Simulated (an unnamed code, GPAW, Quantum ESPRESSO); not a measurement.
**CaFe5O6 (Fe on 83 % of the Ca sites, one arrangement): unfolded bands**

How much of the parent's band structure survives the second element in CaFe5O6 (Fe on 83 % of the Ca sites, one arrangement)?

Calculated with the unnamed code, Quantum ESPRESSO 7.5 and GPAW 26.7.0; DFT, PBEsol+U, plane-wave PAW, default files, scalar-relativistic, in the first sound run; inputs show where later runs differ.

The structure was built from a prototype and need not be the compound's stable phase.

In doubt: warnings of the run leave room for a lower electronic state, so energies may not be the lowest and differences between runs may mislead.

## (1) Starting point

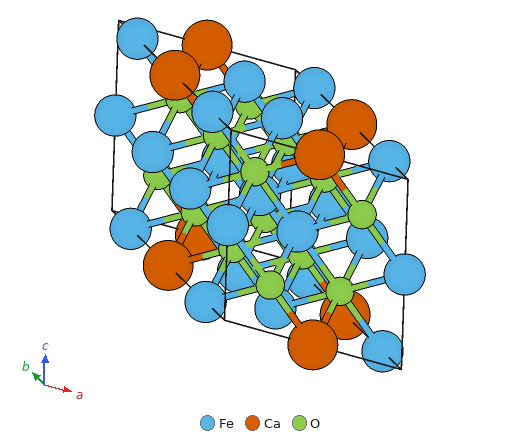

Start, viewed slightly off an axis; iron blue, calcium orange, oxygen green. This picture shows the conventional cell, with its axes. Some periodic images of atoms are drawn too.

As a file:

```cif
data_structure
_symmetry_space_group_name_H-M 'P 1'
_symmetry_Int_Tables_number 1
_cell_length_a 5.3565
_cell_length_b 5.3565
_cell_length_c 5.3565
_cell_angle_alpha 80.406
_cell_angle_beta 109.471
_cell_angle_gamma 120.000
_cell_volume 125.49
loop_
_atom_site_label
_atom_site_type_symbol
_atom_site_fract_x
_atom_site_fract_y
_atom_site_fract_z
_atom_site_occupancy
Fe1 Fe 0.66667 0.33333 0.00000 1
Fe2 Fe 0.50000 0.00000 0.50000 1
Fe3 Fe 0.83333 0.66667 0.50000 1
Fe4 Fe 0.00000 0.00000 0.00000 1
Ca5 Ca 0.33333 0.66667 0.00000 1
Fe6 Fe 0.16667 0.33333 0.50000 1
O7 O 0.75000 0.00000 0.25000 1
O8 O 0.58333 0.66667 0.75000 1
O9 O 0.91667 0.33333 0.75000 1
O10 O 0.08333 0.66667 0.25000 1
O11 O 0.41667 0.33333 0.25000 1
O12 O 0.25000 0.00000 0.75000 1
```

## (2) Relaxation

Atoms near a foreign or missing neighbour move off the ideal sites, so they are relaxed first.

Input file input.yaml:

```yaml
crystal:
  lattice:
    - [2.1867875, -2.1867875, -4.373575]
    - [2.1867875, 4.373575, 2.1867875]
    - [2.1867875, -2.1867875, 4.373575]
  atoms:
    - { symbol: Fe, position: [0.6666666667, 0.3333333333, 0.0], spin: 3.0 }
    - { symbol: Fe, position: [0.5, 0.0, 0.5], spin: 3.0 }
    - { symbol: Fe, position: [0.8333333333, 0.6666666667, 0.5], spin: 3.0 }
    - { symbol: Fe, position: [0.0, 0.0, 0.0], spin: 3.0 }
    - { symbol: Ca, position: [0.3333333333, 0.6666666667, 0.0] }
    - { symbol: Fe, position: [0.1666666667, 0.3333333333, 0.5], spin: 3.0 }
    - { symbol: O, position: [0.75, 0.0, 0.25] }
    - { symbol: O, position: [0.5833333333, 0.6666666667, 0.75] }
    - { symbol: O, position: [0.9166666667, 0.3333333333, 0.75] }
    - { symbol: O, position: [0.0833333333, 0.6666666667, 0.25] }
    - { symbol: O, position: [0.4166666667, 0.3333333333, 0.25] }
    - { symbol: O, position: [0.25, 0.0, 0.75] }
magnetization:
  spin_polarized: true
kpoints:
  mp_grid: { grid: [6, 6, 4] }
scf:
  occupations: { method: fermi_dirac, width: 0.02 }
  n_extra_bands: 11
hamiltonian:
  xc: pbesol
  pseudopotentials: { kind: paw }
  hubbard: [{ species: Fe, l: d, u_eff: 5.3 }]
output:
  forces: true
relax:
  f_tol: 0.04
  max_steps: 40
```

On the command line:

```
dft run input.yaml --threads 8 --pin off --max-ram 22528MiB --backend cpu --events-out ev --progress --plain --runs-dir out
```

Numbers of over 12 decimals in the logs are rounded to 6 here.

The program printed:

```text
Warning: the band count 74 (scf.n_extra_bands) hosts the net moment |M| = 15.0000 μB (N_el = 126) but caps the reachable moment at 2·n_bands − N_el = 22.0000 μB, below the 85 bands that the automatic rule leaves for it — a moment growing past the seed, or the majority channel's smearing tail, pins there with fewer empty majority states than that count leaves; raise or omit scf.n_extra_bands unless the cap is intended
Fe: projections on atomic orbitals take those of the free atom [Ne] 3s2 3p6 3d6 4s2, of charge +0.00 (hamiltonian.pseudopotentials.projection_atoms); the dataset's partial waves leave at most 1.1e-6 of an orbital's norm unspanned inside its sphere
Ca: projections on atomic orbitals take those of the free atom [Ne] 3s2 3p6 4s2, of charge +0.00 (hamiltonian.pseudopotentials.projection_atoms); the dataset's partial waves leave at most 2.9e-7 of an orbital's norm unspanned inside its sphere
O: projections on atomic orbitals take those of the free atom [He] 2s2 2p4, of charge +0.00 (hamiltonian.pseudopotentials.projection_atoms); the dataset's partial waves leave at most 1.9e-8 of an orbital's norm unspanned inside its sphere
scf.n_extra_bands = 11 over 63 filled bands (N_el = 126.0): the run solves 74 bands
Engine: dft, aarch64-unknown-linux-gnu
Pseudopotentials: kind: paw
Pseudopotential: Fe, paw, valence charge 16, recommended cutoff 420 eV (normal), Fe.paw
Pseudopotential: Ca, paw, valence charge 10, recommended cutoff 420 eV (normal), Ca.paw
Pseudopotential: O, paw, valence charge 6, recommended cutoff 420 eV (normal), O.paw
Functional definition: PBEsol
  exchange = pbesol_x
  correlation = pbesol_c
Crystal: 12 atoms, lattice volume = 125.488 Å³
Basis set: ecut = 420 eV, 2439 PW (Γ), exchange–correlation on 72×72×72 points (8 copies of the dense FFT grid, shifted against one another)
Bands: 74, of which v1, the nominal top of the filled ones, is band 63 counted from 1 (62 counted from 0)
Symmetry: 4 space group operations
Space group: C2/m (ITA 12), of the structure as read, at distance tolerance 5.0e-5 Å
Magnetic group: BNS 12.58 (UNI 65), of the structure as read, at distance tolerance 5.0e-5 Å
k-points: 47 of 144
Non-local potential: Fe, projectors of the file, l = 0: 3, l = 1: 2, l = 2: 3, l = 3: 1
Non-local potential: Ca, projectors of the file, l = 0: 3, l = 1: 2, l = 2: 2
Non-local potential: O, projectors of the file, l = 0: 2, l = 1: 2, l = 2: 1
PAW form: soft (Blöchl's): semilocal exchange-correlation on the pseudo side does not see the compensation charge
PAW frozen core: Fe, regenerated for the run's functional, and the local potential with it (the file was generated under x = pbe(κ = 0.804, μ = 0.219515), c = pbe(β = 0.066725))
PAW frozen core: Ca, regenerated for the run's functional, and the local potential with it (the file was generated under x = pbe(κ = 0.804, μ = 0.219515), c = pbe(β = 0.066725))
PAW frozen core: O, regenerated for the run's functional, and the local potential with it (the file was generated under x = pbe(κ = 0.804, μ = 0.219515), c = pbe(β = 0.066725))
PAW one-centre angular grid: Fe, 590 points (default); XC on 64 Gauss nodes
PAW one-centre angular grid: Ca, 110 points (default); XC on 64 Gauss nodes
PAW one-centre angular grid: O, 110 points (default); XC on 64 Gauss nodes
Initial density: superposition of atomic densities (chi_scale 0.1, normalization cell, long waves kept (reshape's long-wave potential 0.01 eV rms))
Starting moments: Σ|m| = 15 μB on 5 of 12 sites
Initial wavefunctions: pseudopotential atomic-orbital guess
Functional: x = pbesol(κ = 0.804, μ = 0.123457), c = pbesol(β = 0.046)
SCF iter   1: F=—  HF=-27392.275364 eV  |F-HF|=—  |Δ(HF+E_count)|=         —  Δρ=1.34e-1 (↑1.34e-1 ↓9.05e-2)  dr2=3.10e1  dr2_m=7.38e0  M=19.969 μB ∫|m|=19.969 μB  β_m=1.00  ethr=3.10e-3  ⟨swp⟩=6.8  Hψ=29697  notcnv=0
preconditioner: auto → Kerker (q_TF=auto, 2.730 Å⁻¹)  [metal: Δε(μ)=0.002 eV  Ē_g=8.489 eV  σ=0.020 eV  W_gap=0.03  n_scr=40 (ndim 8)  ℏωp=30.4 eV  f_vac=0.000  D(μ)=12.29/eV (n_scr^D=160)]
spin=Collinear: Kerker preconditioning applied to the charge; magnetization (m = ρ↑ − ρ↓) channel mixes plain (no charge-response kernel on spin).
SCF iter   2: F=—  HF=-27387.887947 eV  |F-HF|=—  |Δ(HF+E_count)|=    4.39e0  Δρ=6.60e-2 (↑4.35e-2 ↓6.60e-2)  dr2=7.04e0  dr2_m=2.19e0  M=20.000 μB ∫|m|=20.103 μB  β_m=0.30  ethr=3.10e-3  ⟨swp⟩=2.7  Hψ=15972  notcnv=0  defer=57
SCF iter   3: F=—  HF=-27388.766581 eV  |F-HF|=—  |Δ(HF+E_count)|=   8.79e-1  Δρ=5.15e-2 (↑3.24e-2 ↓5.15e-2)  dr2=8.37e0  dr2_m=8.15e-1  M=20.013 μB ∫|m|=20.152 μB  β_m=1.00  ethr=3.10e-3  ⟨swp⟩=2.2  Hψ=11354  notcnv=0  defer=59
SCF iter   4: F=—  HF=-27388.983964 eV  |F-HF|=—  |Δ(HF+E_count)|=   2.17e-1  Δρ=2.81e-2 (↑2.81e-2 ↓2.72e-2)  dr2=5.22e0  dr2_m=1.15e-1  M=20.014 μB ∫|m|=20.178 μB  β_m=0.30  ethr=3.10e-3  ⟨swp⟩=2.5  Hψ=8541  notcnv=0  defer=57
SCF iter   5: F=—  HF=-27391.710774 eV  |F-HF|=—  |Δ(HF+E_count)|=    2.73e0  Δρ=1.76e-1 (↑1.70e-2 ↓1.76e-1)  dr2=4.89e1  dr2_m=8.35e0  M=20.000 μB ∫|m|=20.083 μB  β_m=0.30  ethr=3.10e-3  ⟨swp⟩=3.1  Hψ=15458  notcnv=0  defer=70
SCF iter   6: F=—  HF=-27393.559949 eV  |F-HF|=—  |Δ(HF+E_count)|=    1.85e0  Δρ=1.48e-1 (↑2.65e-2 ↓1.48e-1)  dr2=4.58e1  dr2_m=4.56e0  M=20.000 μB ∫|m|=20.072 μB  β_m=0.30  ethr=3.10e-3  ⟨swp⟩=2.5  Hψ=11192  notcnv=0  defer=72
SCF iter   7: F=—  HF=-27391.828853 eV  |F-HF|=—  |Δ(HF+E_count)|=    1.73e0  Δρ=9.91e-2 (↑2.22e-2 ↓9.91e-2)  dr2=2.34e1  dr2_m=2.08e0  M=20.000 μB ∫|m|=20.076 μB  β_m=0.30  ethr=3.10e-3  ⟨swp⟩=2.6  Hψ=11722  notcnv=0  defer=70
SCF iter   8: F=—  HF=-27392.151021 eV  |F-HF|=—  |Δ(HF+E_count)|=   3.22e-1  Δρ=8.51e-2 (↑2.89e-2 ↓8.51e-2)  dr2=2.12e1  dr2_m=1.22e0  M=20.000 μB ∫|m|=20.059 μB  β_m=0.30  ethr=3.10e-3  ⟨swp⟩=2.5  Hψ=11530  notcnv=0  defer=72
SCF iter   9: F=—  HF=-27390.292118 eV  |F-HF|=—  |Δ(HF+E_count)|=    1.86e0  Δρ=4.38e-2 (↑2.83e-2 ↓4.38e-2)  dr2=7.96e0  dr2_m=3.52e-1  M=20.000 μB ∫|m|=20.060 μB  β_m=0.30  ethr=3.10e-3  ⟨swp⟩=2.6  Hψ=12389  notcnv=0  defer=96
SCF iter  10: F=—  HF=-27391.254868 eV  |F-HF|=—  |Δ(HF+E_count)|=   9.63e-1  Δρ=5.82e-2 (↑2.95e-2 ↓5.82e-2)  dr2=1.31e1  dr2_m=3.91e-1  M=20.000 μB ∫|m|=20.042 μB  β_m=0.30  ethr=3.10e-3  ⟨swp⟩=2.4  Hψ=10853  notcnv=0  defer=88
SCF iter  11: F=—  HF=-27389.688889 eV  |F-HF|=—  |Δ(HF+E_count)|=    1.57e0  Δρ=2.01e-2 (↑2.01e-2 ↓1.29e-2)  dr2=2.88e-1  dr2_m=2.90e-1  M=20.000 μB ∫|m|=20.043 μB  β_m=0.30  ethr=3.10e-3  ⟨swp⟩=2.6  Hψ=11375  notcnv=0  defer=103
[...]
SCF iter  27: F=—  HF=-27395.184012 eV  |F-HF|=—  |Δ(HF+E_count)|=   1.30e-4  Δρ=9.29e-5 (↑1.44e-5 ↓9.29e-5)  dr2=4.86e-6  dr2_m=2.33e-6  M=20.000 μB ∫|m|=20.006 μB  β_m=0.29  ethr=4.39e-9  ⟨swp⟩=3.0  Hψ=15070  notcnv=0  defer=64
SCF iter  28: F=—  HF=-27395.184175 eV  |F-HF|=—  |Δ(HF+E_count)|=   1.63e-4  Δρ=6.77e-5 (↑1.44e-5 ↓6.77e-5)  dr2=2.42e-6  dr2_m=1.27e-6  M=20.000 μB ∫|m|=20.006 μB  β_m=0.82  ethr=3.85e-9  ⟨swp⟩=3.1  Hψ=16388  notcnv=0  defer=64
SCF iter  29: F=—  HF=-27395.184354 eV  |F-HF|=—  |Δ(HF+E_count)|=   1.80e-4  Δρ=1.01e-4 (↑1.99e-5 ↓1.01e-4)  dr2=4.10e-6  dr2_m=2.86e-6  M=20.000 μB ∫|m|=20.006 μB  β_m=0.91  ethr=1.92e-9  ⟨swp⟩=3.8  Hψ=20307  notcnv=0  defer=64  recentre
SCF iter  30: F=—  HF=-27395.184355 eV  |F-HF|=—  |Δ(HF+E_count)|=   2.70e-7  Δρ=5.78e-5 (↑1.66e-5 ↓5.78e-5)  dr2=1.98e-6  dr2_m=8.98e-7  M=20.000 μB ∫|m|=20.006 μB  β_m=0.96  ethr=1.92e-9  ⟨swp⟩=3.0  Hψ=14554  notcnv=0  defer=64
SCF iter  31: F=—  HF=-27395.184367 eV  |F-HF|=—  |Δ(HF+E_count)|=   1.24e-5  Δρ=4.67e-5 (↑1.25e-5 ↓4.67e-5)  dr2=1.01e-6  dr2_m=6.05e-7  M=20.000 μB ∫|m|=20.006 μB  β_m=0.92  ethr=1.57e-9  ⟨swp⟩=3.1  Hψ=15837  notcnv=0  defer=64
SCF iter  32: F=—  HF=-27395.184370 eV  |F-HF|=—  |Δ(HF+E_count)|=   3.06e-6  Δρ=2.62e-5 (↑4.85e-6 ↓2.62e-5)  dr2=2.84e-7  dr2_m=1.89e-7  M=20.000 μB ∫|m|=20.006 μB  β_m=0.96  ethr=7.98e-10  ⟨swp⟩=2.5  Hψ=13154  notcnv=0  defer=64
SCF iter  33: F=—  HF=-27395.184371 eV  |F-HF|=—  |Δ(HF+E_count)|=   1.12e-6  Δρ=1.02e-5 (↑2.83e-6 ↓1.02e-5)  dr2=1.05e-7  dr2_m=2.70e-8  M=20.000 μB ∫|m|=20.006 μB  β_m=0.98  ethr=2.25e-10  ⟨swp⟩=2.1  Hψ=12749  notcnv=0  defer=64
SCF iter  34: F=—  HF=-27395.184371 eV  |F-HF|=—  |Δ(HF+E_count)|=   2.55e-7  Δρ=1.65e-5 (↑2.98e-6 ↓1.65e-5)  dr2=1.24e-7  dr2_m=7.49e-8  M=20.000 μB ∫|m|=20.006 μB  β_m=0.99  ethr=7.94e-11  ⟨swp⟩=3.1  Hψ=19063  notcnv=0
SCF iter  35: F=—  HF=-27395.184372 eV  |F-HF|=—  |Δ(HF+E_count)|=   3.97e-7  Δρ=1.06e-5 (↑4.72e-6 ↓1.06e-5)  dr2=1.12e-7  dr2_m=2.55e-8  M=20.000 μB ∫|m|=20.006 μB  β_m=0.99  ethr=8.32e-11  ⟨swp⟩=2.3  Hψ=12626  notcnv=0  defer=65
SCF iter  36: F=—  HF=-27395.184372 eV  |F-HF|=—  |Δ(HF+E_count)|=   3.54e-7  Δρ=8.67e-6 (↑4.14e-6 ↓8.67e-6)  dr2=8.43e-8  dr2_m=1.70e-8  M=20.000 μB ∫|m|=20.006 μB  β_m=1.00  ethr=7.94e-11  ⟨swp⟩=1.2  Hψ=20060  notcnv=0
SCF iter  37: F=-27395.184373 eV  HF=-27395.184373 eV  |F-HF|=8.10e-8  |Δ(HF+E_count)|=   6.29e-7  Δρ=6.02e-6 (↑5.90e-6 ↓6.02e-6)  dr2=7.42e-8  dr2_m=7.80e-9  M=20.000 μB ∫|m|=20.006 μB  ethr=6.69e-11  ⟨swp⟩=3.1  Hψ=19059  notcnv=0
SCF 1 converged in 37 iterations: F = -27395.184373 eV  dr2 = 7.42e-8
Symmetry: 2 space group operations
k-points: 47 of 144 (time reversal used)
Initial density: read from a saved state, or passed on in memory by an earlier SCF of this step, an earlier step, the calling program or the single point that the run made first
Initial wavefunctions: those read from a saved state, or passed on in memory by an earlier step or the calling program
iter 1 solved again at ethr=5.88e-11 eV; its pass at ethr=7.94e-7 eV (dr2=7.41e-8 eV) is discarded
SCF iter   1: F=—  HF=-27395.184373 eV  |F-HF|=—  |Δ(HF+E_count)|=         —  Δρ=6.03e-6 (↑5.88e-6 ↓6.03e-6)  dr2=7.41e-8  dr2_m=7.78e-9  M=20.000 μB ∫|m|=20.006 μB  ethr=5.88e-11  ⟨swp⟩=1.0  Hψ=34897  notcnv=0
preconditioner: auto → Resta (q_TF=auto, 2.730 Å⁻¹)  ε∞=8.3  [insulator: Δε(μ)=1.727 eV  Ē_g=11.252 eV  σ=0.020 eV  W_gap=1.00  n_scr=40 (ndim 8)  ℏωp=30.4 eV  f_vac=0.000  D(μ)=0.00/eV (n_scr^D=0)  ε∞_Penn≈8.3]
spin=Collinear: Resta preconditioning applied to the charge; magnetization (m = ρ↑ − ρ↓) channel mixes plain (no charge-response kernel on spin).
SCF iter   2: F=—  HF=-27395.184939 eV  |F-HF|=—  |Δ(HF+E_count)|=   5.66e-4  Δρ=6.57e-4 (↑6.57e-4 ↓6.30e-4)  dr2=2.14e-3  dr2_m=1.35e-5  M=20.000 μB ∫|m|=20.006 μB  ethr=7.94e-7  ⟨swp⟩=1.0  Hψ=30536  notcnv=0
SCF iter   3: F=—  HF=-27395.184393 eV  |F-HF|=—  |Δ(HF+E_count)|=   5.46e-4  Δρ=6.71e-5 (↑6.71e-5 ↓4.24e-5)  dr2=8.42e-6  dr2_m=4.61e-7  M=20.000 μB ∫|m|=20.006 μB  ethr=7.94e-7  ⟨swp⟩=1.0  Hψ=16622  notcnv=0
SCF iter   4: F=—  HF=-27395.184793 eV  |F-HF|=—  |Δ(HF+E_count)|=   4.00e-4  Δρ=6.80e-5 (↑6.80e-5 ↓4.62e-5)  dr2=4.35e-6  dr2_m=1.48e-6  M=20.000 μB ∫|m|=20.006 μB  ethr=8.71e-9  ⟨swp⟩=1.0  Hψ=26683  notcnv=0
a single-point calculation of the run's input, under the relaxation's own `scf.mixing.negative_modes` where the relaxation goes by `scf.lower_state_search: light` itself or types `scf.max_iter`, was made at the relaxed geometry, from the atoms, in 41 SCF iterations in all. It converged -0.0 meV from the relaxation's final energy, with moments (3.44, 3.44, 3.43, 3.44, 0.01, 3.44, 0.16, 0.14, 0.16, 0.14, 0.16, 0.16 Boh [...]
SCF converged after 16 iterations
Magnetization: 20.0000 μB (73.0000 up, 53.0000 down)
Absolute magnetization: 20.0068 μB (∫|ρ↑−ρ↓|, with the PAW one-centre terms)
Spin contamination: 0.0303 ħ² per cell (⟨S²⟩ above its minimum at these occupations)
Per-site moments (μB) at R_I (Å): [(3.444797, 0.868163), (3.436621, 0.859061), (3.426339, 0.854598), (3.444797, 0.868163), (0.005217, 0.940394), (3.436621, 0.859061), (0.155202, 0.859061), (0.144019, 0.854598), (0.155202, 0.859061), (0.144019, 0.854598), (0.155202, 0.859061), (0.155202, 0.859061)]
Free energy (F): -27395.184372 eV
Harris-Foulkes:  -27395.184372 eV  (|F-HF|=3.74e-8)
Internal energy: -27395.184372 eV  (E = F + TS)
E sigma→0 (E₀):  -27395.184372 eV
Fermi energy:    13.356703 eV
--- Per-component energies (eV) ---
  E_band       = -1524.974414
  E_kinetic    = 3030.162254
  E_local      = -14389.546983  (includes V_loc(G=0)·N_el)
  E_nonlocal   = 1526.484324
  E_hartree    = 5827.158935
  E_xc         = -1141.801984
  E_vxc        = -1466.412173  (∫ρ·V_xc dr)
  E_hubbard    = 3.885292  (on-site DFT+U / exact-exchange correction)
  E_vhub       = -75.013614  (the Hubbard potential's part of the band-sum identity)
  E_paw        = -8454.279614  (= ΣΔE_a)
  E_vpaw       = -1804.983291  (= ΣTr[D̂ρ^β])
  E_aug_tail   = 0.018841  (compensation charges beyond the density's cutoff)
  E_ewald      = -13798.491967
  E_core_change = 1.226530  (= ΣΔE_core)
  E_smearing   = -0.000000  (= −TS)
  E_closure    = -0.000000  (closes the sum)
  Σ components = -27395.184372   (vs F -27395.184372, Δ=0.00e0)
--- Forces (eV/Å), atoms counted from 1 ---
  atom   1  Fe     0.03329207     0.03329207     0.00000000
  atom   2  Fe     0.00776976     0.00776976     0.00000000
  atom   3  Fe     0.00000000    -0.00000000     0.00000000
  atom   4  Fe    -0.03329207    -0.03329207    -0.00000000
  atom   5  Ca    -0.00000000     0.00000000     0.00000000
  atom   6  Fe    -0.00776976    -0.00776976    -0.00000000
  atom   7  O      0.00460848     0.02106057     0.02258913
  atom   8  O     -0.02134253     0.02134253     0.03785055
  atom   9  O     -0.00460848    -0.02106057    -0.02258913
  atom  10  O      0.02134253    -0.02134253    -0.03785055
  atom  11  O     -0.02106057    -0.00460848     0.02258913
  atom  12  O      0.02106057     0.00460848    -0.02258913
  max |Σ_I F_I| component: 6.94e-18 eV/Å
--- Relaxed structure (5 steps of the walk, 5 accepted, 0 SCFs on fresh bases) ---
  F+E_penalty+E_count = -27395.18437157 eV   max|allowed force component| = 3.785e-2 eV/Å
  atoms:
    - { symbol: Fe, position: [0.665882, 0.331763, -2.7755575615628914e-17] }
    - { symbol: Fe, position: [0.502248, 0.00449605, 0.500000] }
    - { symbol: Fe, position: [0.833333, 0.666667, 0.500000] }
    - { symbol: Fe, position: [0.000785137, 0.00157027, 1.9244592403000903e-19] }
    - { symbol: Ca, position: [0.333333, 0.666667, 1.3221247118408489e-19] }
    - { symbol: Fe, position: [0.164419, 0.328837, 0.5] }
    - { symbol: O, position: [0.776454, 0.016128, 0.249198] }
    - { symbol: O, position: [0.590396, 0.666667, 0.730681] }
    - { symbol: O, position: [0.890213, 0.317205, 0.750802] }
    - { symbol: O, position: [0.076271, 0.666667, 0.269319] }
    - { symbol: O, position: [0.426992, 0.317205, 0.249198] }
    - { symbol: O, position: [0.239675, 0.016128, 0.750802] }
```

Run time: 6.8 min. Hardware: 8 threads of Arm Neoverse N1, shared host; peak memory 3.4 GiB; 52 min of CPU time.

The steps of the relaxation:

| step | energy less that of the first step (eV) | largest force component (eV/Å) |
| --- | --- | --- |
| 1 | 0.0000 | 1.5563 |
| 2 | -0.3715 | 0.5782 |
| 3 | -0.4830 | 0.1038 |
| 4 | -0.4912 | 0.0537 |
| 5 | -0.4918 | 0.0379 |
| 5 | -0.4918 | 0.0379 |

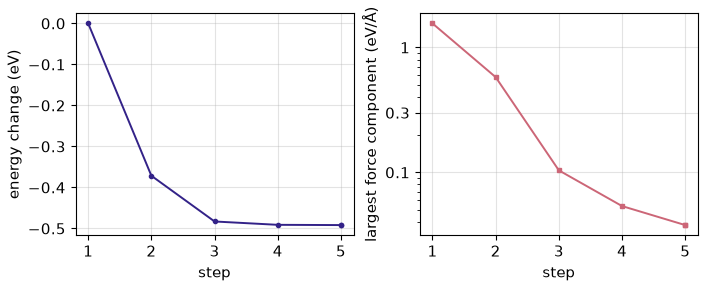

Energy and largest force along the relaxation.

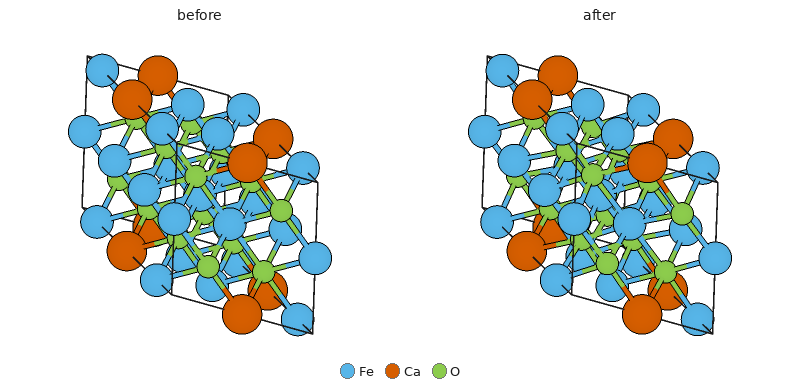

Before and after, at one scale.

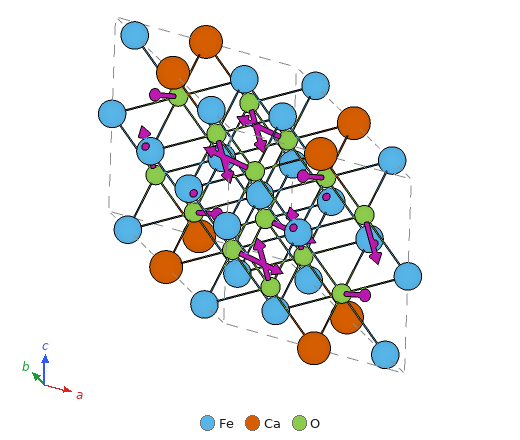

Displacements in the relaxation, exaggerated; the longest in the cell stands for 0.12 Å. Some periodic images of atoms are drawn too.

The atoms that moved most (Å):

| atom | dx | dy | dz | length |
| --- | --- | --- | --- | --- |
| O9 | -0.091 | -0.014 | 0.084 | 0.125 |
| O7 | 0.091 | 0.014 | -0.084 | 0.125 |
| O12 | 0.014 | 0.091 | 0.084 | 0.125 |
| O11 | -0.014 | -0.091 | -0.084 | 0.125 |
| O8 | -0.027 | 0.027 | -0.115 | 0.121 |
| O10 | 0.027 | -0.027 | 0.115 | 0.121 |
| Fe2 | 0.015 | 0.015 | 0.000 | 0.021 |
| Fe6 | -0.015 | -0.015 | 0.000 | 0.021 |

The relaxed structure:

```cif
data_structure
_symmetry_space_group_name_H-M 'P 1'
_symmetry_Int_Tables_number 1
_cell_length_a 5.3565
_cell_length_b 5.3565
_cell_length_c 5.3565
_cell_angle_alpha 80.406
_cell_angle_beta 109.471
_cell_angle_gamma 120.000
_cell_volume 125.49
loop_
_atom_site_label
_atom_site_type_symbol
_atom_site_fract_x
_atom_site_fract_y
_atom_site_fract_z
_atom_site_occupancy
Fe1 Fe 0.66588 0.33176 0.00000 1
Fe2 Fe 0.50225 0.00450 0.50000 1
Fe3 Fe 0.83333 0.66667 0.50000 1
Fe4 Fe 0.00079 0.00157 0.00000 1
Ca5 Ca 0.33333 0.66667 0.00000 1
Fe6 Fe 0.16442 0.32884 0.50000 1
O7 O 0.77645 0.01613 0.24920 1
O8 O 0.59040 0.66667 0.73068 1
O9 O 0.89021 0.31720 0.75080 1
O10 O 0.07627 0.66667 0.26932 1
O11 O 0.42699 0.31720 0.24920 1
O12 O 0.23967 0.01613 0.75080 1
```

Numbers from this step:

| Item | Value |
| --- | --- |
| free energy | -27395.1844 eV |
| Fermi energy | 13.36 eV |
| gap by band count | 1.728 eV |
| magnetization | 20.00 μB |
| absolute magnetization | 20.01 μB |
| symmetry operations | 4 |

The relaxation ends 41 meV an atom lower, with a largest force component of 0.038 eV/Å.

(Continued in part 2 of 6.)

[Logs are printed without paths, hosts, clocks, repeated set-up lines and the standing remarks that a program may print on its own settings, such as how far it seeks lower states.]

[Hosts, paths, dates, database ids (printed as entryN), source tags and the programs' standing remarks are cut or masked in the printed files.]

[Maps of the electrostatic potential energy from the unnamed code leave out the sawtooth potential of an applied field or a dipole correction, so their vacuum need not be flat; work functions include it.]
